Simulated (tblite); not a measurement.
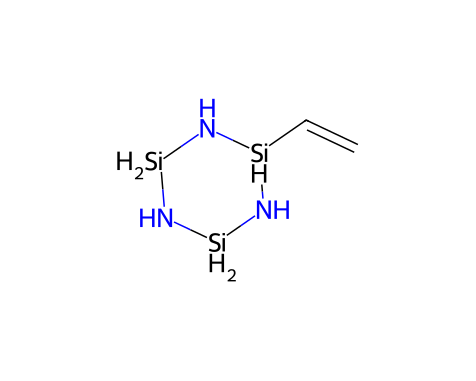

(Drawn from a calculation with tblite.)

Skeletal drawing of a molecule.

**Transcribe the drawing into SMILES.**

C=C[SiH]1N[SiH2]N[SiH2]N1

**What is the molecular formula?**

C2H11N3Si3.

**An optimisation with GFN2-xTB gave a structure of which point group?**

C1. Other conformers may differ.

The GFN2-xTB harmonic vibrations run behind this (19 atoms in its input) took 0.81 s of wall time on one thread of Arm Neoverse V2, with a peak memory of 0.18 GiB. The host was shared, so the time is rough.
